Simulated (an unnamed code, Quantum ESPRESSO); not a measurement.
# 1T-TiSe2, layer by layer, part 7 of 9

Wanted: polarisability and band edges of 1T-TiSe2, layer by layer.

Quantum ESPRESSO 7.5; plane-wave DFT, PBE, GBRV ultrasoft pseudopotentials; geometry by the unnamed code with PAW datasets.

So far. Step 13 (Potential by pp.x, 2 layers): The slope in the vacuum is 0.100 eV/Å for an applied 0.10 V/Å, as it should be. Step 14 (Bands along a path, 2 layers: no field): By band count these two levels touch or overlap: there is no gap, and they are no band edges.

**16. Geometry from the unnamed code, 3 layers**

Level of this step: plane-wave DFT, PBE-D3(BJ), unnamed-code PAW (unnamed code).

System of this step: 1T-TiSe2, 3 layers, AA stacking. The cell holds 9 atoms: 6 Se and 3 Ti. Cell: a = 3.540 Å, b = 3.540 Å, c = 33.815 Å, α = 90.0°, β = 90.0°, γ = 120.0°. It derives from TiSe2. Vacuum lies along c.

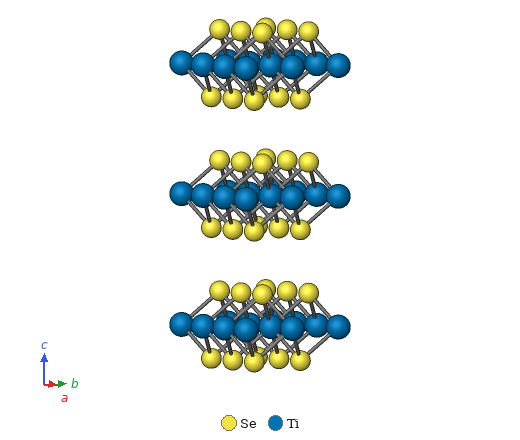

The cell of this step (selenium yellow, titanium blue). 3×2×1 cells are drawn. Some periodic images of atoms are drawn too.

File input.yaml:

```yaml
crystal:
  lattice:
    - [3.54, 0.0, 0.0]
    - [-1.77, 3.0657299294, 0.0]
    - [0.0, 0.0, 33.8148127736]
  atoms:
    - { symbol: Se, position: [0.6666666667, 0.3333333333, 0.251369128] }
    - { symbol: Ti, position: [0.0, 0.0, 0.3017159629] }
    - { symbol: Se, position: [0.3333333333, 0.6666666667, 0.3520627978] }
    - { symbol: Se, position: [0.6666666667, 0.3333333333, 0.4496531651] }
    - { symbol: Ti, position: [0.0, 0.0, 0.5] }
    - { symbol: Se, position: [0.3333333333, 0.6666666667, 0.5503468349] }
    - { symbol: Se, position: [0.6666666667, 0.3333333333, 0.6479372022] }
    - { symbol: Ti, position: [0.0, 0.0, 0.6982840371] }
    - { symbol: Se, position: [0.3333333333, 0.6666666667, 0.748630872] }
kpoints:
  mp_grid: { grid: [12, 12, 1] }
hamiltonian:
  xc: pbe
  dispersion: d3bj
scf:
  occupations: { method: fermi_dirac, width: 0.05 }
  convergence: { dr2_threshold: 1.0e-08 }
efield:
  axis: 3
  dipole_correction: true
  ramp_position: 0.97
  ramp_width: 0.04
relax:
  f_tol: 0.01
  cell: { fix: [c, alpha, beta] }
output:
  write_potential: true
  write_density: true
  volumetric_format: npy
```

On the command line:

```sh
$ dft run input.yaml --threads 8 --pin off --max-ram 16384MiB --backend cpu --events-out ev --progress --plain --runs-dir out
```

Numbers of over 12 decimals in the logs are rounded to 6 here.

Log:

```text
[...]
Crystal: 9 atoms, lattice volume = 366.981 Å³
Basis set: ecut = 420 eV, 7127 PW (Γ), exchange–correlation on 48×48×480 points (8 copies of the dense FFT grid, shifted against one another)
Bands: 80, of which v1, the nominal top of the filled ones, is band 66 counted from 1 (65 counted from 0)
Symmetry: 6 space group operations
k-points: 19 of 144 (time reversal used)
[...]
SCF iter   1: F=—  HF=-40326.066748 eV  |F-HF|=—  |Δ(HF+E_count)|=         —  Δρ=1.49e-3  dr2=8.31e-2  ethr=1.77e-3  p=0.000 e·Å  D=1.46e-4 V/Å  ΔV_dip=-0.00 eV  dr2_dipole=3.60e-5  V_vac-E_F(+/−)=5.42/5.42 eV  ⟨swp⟩=6.6  Hψ=5639  notcnv=0  defer=7
[...]
SCF iter   9: F=-40326.066403 eV  HF=-40326.066403 eV  |F-HF|=3.32e-8  |Δ(HF+E_count)|=   8.17e-8  Δρ=7.80e-7  dr2=2.03e-9  ethr=7.58e-12  p=-0.000 e·Å  D=-2.89e-7 V/Å  ΔV_dip=0.00 eV  dr2_dipole=2.80e-11  V_vac-E_F(+/−)=5.36/5.36 eV  ⟨swp⟩=8.3  Hψ=8176  notcnv=0
SCF 1 converged in 9 iterations: F = -40326.066403 eV  dr2 = 2.03e-9
[...]
relax step   1: F+E_penalty+E_count = -40326.06640302 eV  Δ(F+E_penalty+E_count) = +0.000e0 eV  max|allowed force component| = 1.483e0 eV/Å  Δτ_max = 0.0000 Å  P = -4.995 GPa  Ω = 366.981 Å³  fix = [c, alpha, beta]  reactions: c -7.245 GPa  (9 SCF iters, accepted)
Crystal: 9 atoms, lattice volume = 354.639 Å³
Basis set: ecut = 420 eV, 6935 PW (Γ), exchange–correlation on 48×48×480 points (8 copies of the dense FFT grid, shifted against one another)
[...]
SCF iter   9: F=-40326.754724 eV  HF=-40326.754724 eV  |F-HF|=9.55e-9  |Δ(HF+E_count)|=   8.60e-8  Δρ=9.45e-7  dr2=4.57e-9  ethr=7.58e-12  p=0.000 e·Å  D=1.91e-6 V/Å  ΔV_dip=-0.00 eV  dr2_dipole=1.97e-11  V_vac-E_F(+/−)=5.31/5.31 eV  ⟨swp⟩=9.2  Hψ=9261  notcnv=0
SCF 2 converged in 9 iterations: F = -40326.754724 eV  dr2 = 4.57e-9
[...]
relax step   2: F+E_penalty+E_count = -40326.75472369 eV  Δ(F+E_penalty+E_count) = -6.883e-1 eV  max|allowed force component| = 6.122e-1 eV/Å  Δτ_max = 0.1948 Å  P = +1.014 GPa  Ω = 354.639 Å³  energy of the carried Pulay correction = +4.485e-4 eV  fix = [c, alpha, beta]  reactions: c +1.261 GPa  (9 SCF iters, accepted)
Crystal: 9 atoms, lattice volume = 353.040 Å³
Basis set: ecut = 420 eV, 6911 PW (Γ), exchange–correlation on 48×48×480 points (8 copies of the dense FFT grid, shifted against one another)
[...]
SCF iter   9: F=-40326.880253 eV  HF=-40326.880253 eV  |F-HF|=1.51e-8  |Δ(HF+E_count)|=   6.95e-8  Δρ=8.40e-7  dr2=1.46e-9  ethr=7.58e-12  p=0.000 e·Å  D=6.29e-7 V/Å  ΔV_dip=-0.00 eV  dr2_dipole=3.01e-12  V_vac-E_F(+/−)=5.30/5.30 eV  ⟨swp⟩=9.0  Hψ=8872  notcnv=0
SCF 3 converged in 9 iterations: F = -40326.880253 eV  dr2 = 1.46e-9
[...]
relax step   3: F+E_penalty+E_count = -40326.88025277 eV  Δ(F+E_penalty+E_count) = -1.255e-1 eV  max|allowed force component| = 9.526e-2 eV/Å  Δτ_max = 0.1919 Å  P = -0.568 GPa  Ω = 353.040 Å³  energy of the carried Pulay correction = +5.078e-4 eV  fix = [c, alpha, beta]  reactions: c -1.183 GPa  (9 SCF iters, accepted)
[...]
relax step   4: F+E_penalty+E_count = -40326.94082821 eV  Δ(F+E_penalty+E_count) = -6.058e-2 eV  max|allowed force component| = 7.985e-2 eV/Å  Δτ_max = 0.1963 Å  P = -0.366 GPa  Ω = 350.876 Å³  energy of the carried Pulay correction = +5.883e-4 eV  fix = [c, alpha, beta]  reactions: c -1.062 GPa  (9 SCF iters, accepted)
[...]
relax step   5: F+E_penalty+E_count = -40326.98994638 eV  Δ(F+E_penalty+E_count) = -4.912e-2 eV  max|allowed force component| = 5.698e-2 eV/Å  Δτ_max = 0.1926 Å  P = -0.235 GPa  Ω = 352.195 Å³  energy of the carried Pulay correction = +5.392e-4 eV  fix = [c, alpha, beta]  reactions: c -0.680 GPa  (9 SCF iters, accepted)
[...]
relax step   6: F+E_penalty+E_count = -40327.01904691 eV  Δ(F+E_penalty+E_count) = -2.910e-2 eV  max|allowed force component| = 3.612e-2 eV/Å  Δτ_max = 0.1936 Å  P = -0.079 GPa  Ω = 352.922 Å³  energy of the carried Pulay correction = +5.121e-4 eV  fix = [c, alpha, beta]  reactions: c -0.289 GPa  (9 SCF iters, accepted)
[...]
relax step   7: F+E_penalty+E_count = -40327.02170472 eV  Δ(F+E_penalty+E_count) = -2.658e-3 eV  max|allowed force component| = 3.229e-2 eV/Å  Δτ_max = 0.0641 Å  P = +0.022 GPa  Ω = 354.390 Å³  energy of the carried Pulay correction = +4.577e-4 eV  fix = [c, alpha, beta]  reactions: c +0.035 GPa  (8 SCF iters, accepted)
[...]
relax step   8: F+E_penalty+E_count = -40327.02187459 eV  Δ(F+E_penalty+E_count) = -1.699e-4 eV  max|allowed force component| = 1.607e-2 eV/Å  Δτ_max = 0.0217 Å  P = -0.006 GPa  Ω = 354.099 Å³  energy of the carried Pulay correction = +4.685e-4 eV  fix = [c, alpha, beta]  reactions: c -0.019 GPa  (7 SCF iters, accepted)
[...]
relax step   9: F+E_penalty+E_count = -40327.02195200 eV  Δ(F+E_penalty+E_count) = -7.740e-5 eV  max|allowed force component| = 1.916e-3 eV/Å  Δτ_max = 0.0067 Å  P = +0.005 GPa  Ω = 354.227 Å³  energy of the carried Pulay correction = +4.638e-4 eV  fix = [c, alpha, beta]  reactions: c +0.005 GPa  (6 SCF iters, accepted)
[...]
SCF iter   4: F=-40327.021367 eV  HF=-40327.021367 eV  |F-HF|=3.01e-9  |Δ(HF+E_count)|=   5.73e-9  Δρ=1.20e-6  dr2=9.76e-9  ethr=7.58e-12  p=-0.000 e·Å  D=-1.14e-6 V/Å  ΔV_dip=0.00 eV  dr2_dipole=6.00e-14  V_vac-E_F(+/−)=5.35/5.35 eV  ⟨swp⟩=8.1  Hψ=10006  notcnv=0
SCF 10 converged in 4 iterations: F = -40327.021367 eV  dr2 = 9.76e-9
relax step  10: F+E_penalty+E_count = -40327.02136669 eV  Δ(F+E_penalty+E_count) = +5.853e-4 eV  max|allowed force component| = 1.926e-3 eV/Å  Δτ_max = 0.0000 Å  P = +0.007 GPa  Ω = 354.227 Å³  fix = [c, alpha, beta]  reactions: c +0.007 GPa  stress off target by 7.61e-3 GPa on what of the cell is left free  SCF on the basis re-selected at this cell (its energy is not comparable with the rows above)  (4 SCF iters)
[...]
WARN: The output density's exchange-correlation potential varies sharply where the density is thin. Do not read a vacuum level from v_tot or v_xc, or from such a field of the output density. On a cell that repeats whose density bears no net charge and no dipole along the vacuum's axis use v_es (v_loc + v_h of the components); under efield.dipole_correction with no amplitude use v_es + v_field, which holds any externa [...]
SCF converged after 4 iterations
Free energy (F): -40327.021367 eV
[...]
Internal energy: -40327.000611 eV  (E = F + TS)
E sigma→0 (E₀):  -40327.010989 eV
Entropy (-TS):   -0.020756 eV (-2.306 meV/atom)
Fermi energy:    2.888468 eV
Dipole field:    D = -0.000001 V/Å  (p = -0.000002 e·Å, saw-weighted, corrected)
Work function:   Φ+ = 5.3478 eV   Φ− = 5.3477 eV
[...]
--- Forces (eV/Å), atoms counted from 1 ---
  atom   1  Se     0.00000000     0.00000000    -0.00134346
  atom   2  Ti     0.00000000    -0.00000000    -0.00046744
  atom   3  Se     0.00000000    -0.00000000     0.00047379
  atom   4  Se    -0.00000000     0.00000000    -0.00185676
  atom   5  Ti     0.00000000    -0.00000000    -0.00005011
  atom   6  Se     0.00000000    -0.00000000     0.00192565
  atom   7  Se     0.00000000     0.00000000    -0.00050039
  atom   8  Ti     0.00000000     0.00000000     0.00053566
  atom   9  Se     0.00000000    -0.00000000     0.00128381
  max |Σ_I F_I| component: 7.41e-7 eV/Å
--- Stress (GPa, compression-positive) ---
        0.007611       0.000000       0.000000
        0.000000       0.007611       0.000000
        0.000000       0.000000       0.006699
  P = ⅓ Tr σ = 0.0073 GPa (0.073 kbar)
--- Band table (eV; the first three rows and the last of 19) ---
  k-point 0: bands = [... 62 lower, 3.4298, 3.4298, 3.4458, 3.4458, 3.4496, 3.4496, 3.4833, 3.4833, ... 10 higher]
  k-point 1: bands = [... 62 lower, 2.6659, 2.8097, 2.9146, 2.9690, 3.4950, 3.5914, 3.5949, 3.9072, ... 10 higher]
  k-point 2: bands = [... 62 lower, 2.3005, 2.4279, 2.4981, 2.5481, 3.3639, 3.4582, 3.4911, 4.1775, ... 10 higher]
  k-point 18: bands = [... 62 lower, 0.5781, 0.5781, 0.7476, 0.7476, 4.1872, 4.2030, 4.2035, 4.2601, ... 10 higher]
--- Relaxed structure (9 steps of the walk, 9 accepted, 1 SCFs on fresh bases) ---
[...]
cell:  # Å, volume = 354.2265 Å³
    - [3.477937, -2.2967854104549744e-18, 0]
    - [-1.738969, 3.011982, 0]
    - [0, 0, 33.8148127736]
  atoms:
    - { symbol: Se, position: [0.666667, 0.333333, 0.278670] }
    - { symbol: Ti, position: [2.4912228461901714e-17, 0, 0.325207] }
    - { symbol: Se, position: [0.333333, 0.666667, 0.371115] }
    - { symbol: Se, position: [0.666667, 0.333333, 0.453961] }
    - { symbol: Ti, position: [0, 0, 0.500000] }
    - { symbol: Se, position: [0.333333, 0.666667, 0.546039] }
    - { symbol: Se, position: [0.666667, 0.333333, 0.628885] }
    - { symbol: Ti, position: [-2.4912069228696046e-17, 0, 0.674793] }
    - { symbol: Se, position: [0.333333, 0.666667, 0.721331] }
```

Wall time 88 s (8 threads of Arm Neoverse V1, shared host); peak memory 1.6 GiB.

Step by step:

| step | energy less that of the first step (eV) | largest force component (eV/Å) | pressure (GPa) | volume (Å³) |
| --- | --- | --- | --- | --- |
| 1 | 0.0000 | 1.4826 | -5.00 | 366.98 |
| 2 | -0.6883 | 0.6122 | 1.01 | 354.64 |
| 3 | -0.8139 | 0.0953 | -0.57 | 353.04 |
| 4 | -0.8744 | 0.0798 | -0.37 | 350.88 |
| 5 | -0.9235 | 0.0570 | -0.24 | 352.19 |
| 6 | -0.9526 | 0.0361 | -0.08 | 352.92 |
| 7 | -0.9553 | 0.0323 | 0.02 | 354.39 |
| 8 | -0.9555 | 0.0161 | -0.01 | 354.10 |
| 9 | -0.9555 | 0.0019 | 0.00 | 354.23 |
| 10* | -0.9550 | 0.0019 | 0.01 | 354.23 |

Relaxation steps marked * repeat the geometry before them on a plane-wave basis chosen anew for their cell, so energy and pressure can jump there.

Forces are held to the 6 operations that the run works with; a distortion that breaks them can't arise in this run.

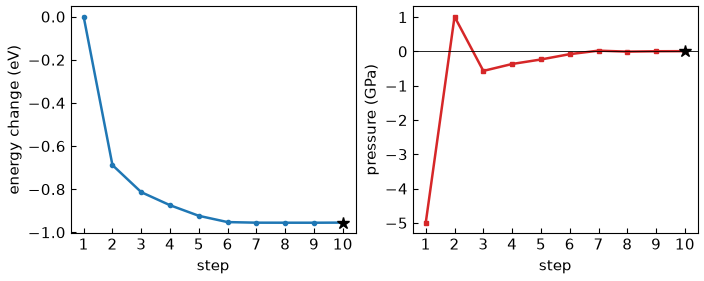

Energy and pressure along the relaxation. Stars mark steps on a basis chosen anew.

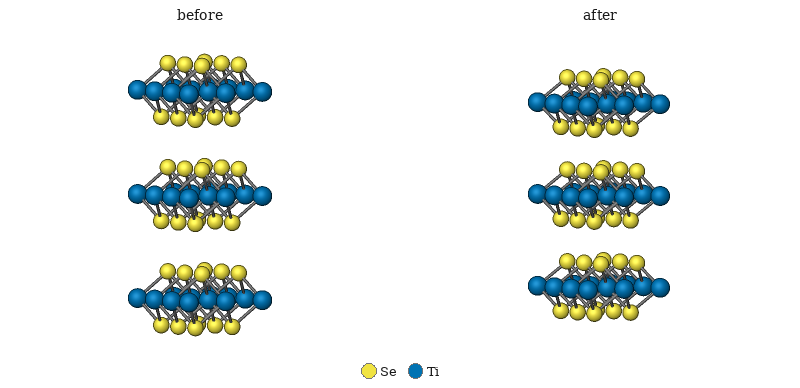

Before and after, at one scale.

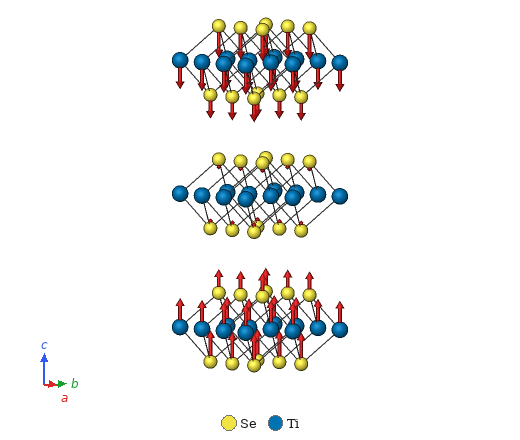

Displacements in the relaxation, exaggerated, measured against the changing cell; the longest in the cell stands for 0.92 Å. 3×2×1 cells are drawn. Some periodic images of atoms are drawn too.

| cell as run | before | after | change |
| --- | --- | --- | --- |
| a (Å) | 3.540 | 3.478 | -1.8 % |
| b (Å) | 3.540 | 3.478 | -1.8 % |

The atoms that moved most (Å, along periodic axes as changes of fractional coordinates times the final cell, across vacuum about the mean position):

| atom | dx | dy | dz | length |
| --- | --- | --- | --- | --- |
| Se1 | 0.000 | 0.000 | 0.923 | 0.923 |
| Se9 | 0.000 | 0.000 | -0.923 | 0.923 |
| Ti2 | 0.000 | 0.000 | 0.794 | 0.794 |
| Ti8 | 0.000 | 0.000 | -0.794 | 0.794 |
| Se3 | 0.000 | 0.000 | 0.644 | 0.644 |
| Se7 | 0.000 | 0.000 | -0.644 | 0.644 |
| Se6 | 0.000 | 0.000 | -0.146 | 0.146 |
| Se4 | 0.000 | 0.000 | 0.146 | 0.146 |

Final coordinates:

```cif
data_structure
_symmetry_space_group_name_H-M 'P 1'
_symmetry_Int_Tables_number 1
_cell_length_a 3.4779
_cell_length_b 3.4779
_cell_length_c 33.8148
_cell_angle_alpha 90.000
_cell_angle_beta 90.000
_cell_angle_gamma 120.000
_cell_volume 354.23
loop_
_atom_site_label
_atom_site_type_symbol
_atom_site_fract_x
_atom_site_fract_y
_atom_site_fract_z
_atom_site_occupancy
Se1 Se 0.66667 0.33333 0.27867 1
Ti2 Ti 0.00000 0.00000 0.32521 1
Se3 Se 0.33333 0.66667 0.37111 1
Se4 Se 0.66667 0.33333 0.45396 1
Ti5 Ti 0.00000 0.00000 0.50000 1
Se6 Se 0.33333 0.66667 0.54604 1
Se7 Se 0.66667 0.33333 0.62889 1
Ti8 Ti 0.00000 0.00000 0.67479 1
Se9 Se 0.33333 0.66667 0.72133 1
```

Read from the output:

```
free energy                     : -40327.0214 eV
energy at zero smearing         : -40327.0110 eV
smearing term TS                : 0.02076 eV
Fermi energy                    : 2.888 eV
work function of the upper face : 5.348 eV
work function of the lower face : 5.348 eV
dipole along the normal         : -1.74e-6 e·Å
```

**17. Self-consistent run, 3 layers: no field**

Level of this step: plane-wave DFT, PBE, GBRV ultrasoft pseudopotentials (Quantum ESPRESSO 7.5).

File n3.f0.in:

```
&control
  prefix = 'n3.f0'
  outdir = './out'
  pseudo_dir = './pseudo'
  calculation = 'scf'
  tprnfor = .true.
  tefield = .true.
  dipfield = .true.
/
&system
  ibrav = 0
  nat = 9
  ntyp = 2
  ecutwfc = 40
  ecutrho = 200
  occupations = 'smearing'
  smearing = 'fd'
  degauss = 0.004
  edir = 3
  emaxpos = 0.97
  eopreg = 0.04
  eamp = 0.0
  nbnd = 40
/
&electrons
  conv_thr = 1e-09
  mixing_beta = 0.4
  electron_maxstep = 120
  mixing_mode = 'plain'
/
ATOMIC_SPECIES
  Se  78.9710  se_pbe_v1.uspp.F.UPF
  Ti  47.8670  ti_pbe_v1.4.uspp.F.UPF
CELL_PARAMETERS angstrom
  3.47793718848973 -0.00000000000000 -0.00000000000000
  -1.73896859424487 3.01198195799874 -0.00000000000000
  -0.00000000000000 -0.00000000000000 33.81481277360000
ATOMIC_POSITIONS crystal
  Se  0.666666666667 0.333333333333 0.278669876976
  Ti  0.000000000000 -0.000000000000 0.325206807024
  Se  0.333333333333 0.666666666667 0.371114972306
  Se  0.666666666667 0.333333333333 0.453960684005
  Ti  -0.000000000000 -0.000000000000 0.499999819884
  Se  0.333333333333 0.666666666667 0.546038736130
  Se  0.666666666667 0.333333333333 0.628885260473
  Ti  -0.000000000000 0.000000000000 0.674793343124
  Se  0.333333333333 0.666666666667 0.721330500078
K_POINTS automatic
  12 12 1 0 0 0
```

On the command line:

```sh
$ OMP_NUM_THREADS=1 mpirun -n 8 pw.x -nk 8 -in n3.f0.in > n3.f0.out
```

Log:

```text
[banner, memory and clock lines left out]
Program PWSCF v.7.5 starts
[...]
number of electrons       =        72.00
     number of Kohn-Sham states=           40
     kinetic-energy cutoff     =      40.0000  Ry
     charge density cutoff     =     200.0000  Ry
[...]
number of k points=    74  Fermi-Dirac smearing, width (Ry)=  0.0040
[...]
Dense  grid:   114245 G-vectors     FFT dimensions: (  30,  30, 288)
[...]
negative rho (up, down):  9.369E-03 0.000E+00
[...]
Starting wfcs are   54 randomized atomic wfcs
[...]
negative rho (up, down):  8.349E-03 0.000E+00
[...]
estimated scf accuracy    <       0.85414100 Ry
[...]
negative rho (up, down):  8.609E-03 0.000E+00
[...]
estimated scf accuracy    <       1.08753907 Ry
[...]
negative rho (up, down):  8.577E-03 0.000E+00
[...]
estimated scf accuracy    <       0.26810194 Ry
[...]
negative rho (up, down):  8.329E-03 0.000E+00
[...]
estimated scf accuracy    <       9.33546821 Ry
[...]
negative rho (up, down):  8.447E-03 0.000E+00
[...]
estimated scf accuracy    <     143.05281884 Ry
[...]
negative rho (up, down):  8.214E-03 0.000E+00
[...]
estimated scf accuracy    <       0.04840076 Ry
[...]
negative rho (up, down):  8.041E-03 0.000E+00
[...]
estimated scf accuracy    <       0.00694433 Ry
[...]
negative rho (up, down):  7.976E-03 0.000E+00
[...]
estimated scf accuracy    <       0.00690172 Ry
[...]
negative rho (up, down):  7.967E-03 0.000E+00
[...]
estimated scf accuracy    <       0.00428558 Ry
[...]
negative rho (up, down):  7.974E-03 0.000E+00
[...]
estimated scf accuracy    <       0.00174543 Ry
[...]
negative rho (up, down):  7.976E-03 0.000E+00
[...]
estimated scf accuracy    <       0.00087629 Ry
[...]
negative rho (up, down):  7.972E-03 0.000E+00
[...]
estimated scf accuracy    <       0.00032523 Ry
[...]
negative rho (up, down):  7.976E-03 0.000E+00
[...]
estimated scf accuracy    <       0.00008751 Ry
[...]
negative rho (up, down):  7.971E-03 0.000E+00
[...]
estimated scf accuracy    <       0.00037280 Ry
[...]
negative rho (up, down):  7.976E-03 0.000E+00
[...]
estimated scf accuracy    <       0.00055842 Ry
[...]
negative rho (up, down):  7.975E-03 0.000E+00
[...]
estimated scf accuracy    <       0.00000719 Ry
[...]
negative rho (up, down):  7.974E-03 0.000E+00
[...]
estimated scf accuracy    <       0.00001672 Ry
[...]
negative rho (up, down):  7.975E-03 0.000E+00
[...]
estimated scf accuracy    <       0.00000120 Ry
[...]
negative rho (up, down):  7.975E-03 0.000E+00
[...]
estimated scf accuracy    <       0.00000082 Ry
[...]
negative rho (up, down):  7.975E-03 0.000E+00
[...]
estimated scf accuracy    <       0.00000054 Ry
[...]
negative rho (up, down):  7.975E-03 0.000E+00
[...]
estimated scf accuracy    <       0.00000015 Ry
[...]
negative rho (up, down):  7.976E-03 0.000E+00
[...]
estimated scf accuracy    <          9.8E-09 Ry
[...]
negative rho (up, down):  7.976E-03 0.000E+00
[...]
estimated scf accuracy    <       0.00000001 Ry
[...]
negative rho (up, down):  7.976E-03 0.000E+00
[...]
estimated scf accuracy    <          5.1E-09 Ry
[...]
negative rho (up, down):  7.976E-03 0.000E+00
[...]
estimated scf accuracy    <          3.5E-09 Ry
[...]
negative rho (up, down):  7.976E-03 0.000E+00
[...]
estimated scf accuracy    <          4.0E-09 Ry
[...]
negative rho (up, down):  7.976E-03 0.000E+00
[...]
Total length         61.3447 bohr
[...]
estimated scf accuracy    <          3.2E-09 Ry
[...]
negative rho (up, down):  7.976E-03 0.000E+00
[...]
Computed dipole along edir(3) :
        Dipole                0.0000 Ry au,          0.0001 Debye
        Dipole field          0.0000 Ry au,
        Potential amp.       -0.0000 Ry
        Total length         61.3447 bohr
[...]
the Fermi energy is     1.9188 ev
!    total energy              =    -620.09820517 Ry
     estimated scf accuracy    <          2.3E-10 Ry
     smearing contrib. (-TS)   =      -0.00179676 Ry
     internal energy E=F+TS    =    -620.09640841 Ry
[...]
one-electron contribution =   -4669.64931836 Ry
     hartree contribution      =    2344.01361860 Ry
     xc contribution           =    -232.53387897 Ry
     ewald contribution        =    1938.07317031 Ry
     electric field correction =       0.00000000 Ry
     convergence has been achieved in  28 iterations
     negative rho (up, down):  7.976E-03 0.000E+00
[...]
Total force =     0.008318     Total SCF correction =     0.000029
[...]
```

Numbers from this step:

| Quantity | Value |
| --- | --- |
| free energy | -8436.8659 eV |
| energy at zero smearing | -8436.8537 eV |
| Fermi energy | 1.919 eV |
| dipole along the normal | 2.08e-5 e·Å |
| valence top, on the run's zero | 2.478 eV |
| conduction bottom, on the run's zero | 1.769 eV |

By band count these two levels touch or overlap: there is no gap, and they are no band edges.

**18. Potential by pp.x, 3 layers**

File n3.f0.pot.in:

```
&inputpp
  prefix = 'n3.f0'
  outdir = './out'
  filplot = 'n3.f0.pot.dat'
  plot_num = 11
/
```

On the command line:

```sh
$ OMP_NUM_THREADS=1 mpirun -n 8 pp.x -in n3.f0.pot.in > n3.f0.pot.out
```

Numbers from this step:

- work function of the upper face: 5.353 eV
- slope of the potential above: 4.44e-5 eV/Å
- upper vacuum line continued to the top atoms, over the Fermi level: 5.353 eV
- work function of the lower face: 5.354 eV
- slope of the potential below: -2.97e-5 eV/Å
- lower vacuum line continued to the bottom atoms, over the Fermi level: 5.353 eV

[end of part 7 of 9]

[Logs are printed without paths, hosts, clocks, repeated set-up lines and the standing remarks that a program may print on its own settings, such as how far it seeks lower states.]

[Hosts, paths, dates, database ids (printed as entryN), source tags and the programs' standing remarks are cut or masked in the printed files.]

[Maps of the electrostatic potential energy from the unnamed code leave out the sawtooth potential of an applied field or a dipole correction, so their vacuum need not be flat; planar profiles and work functions include it.]
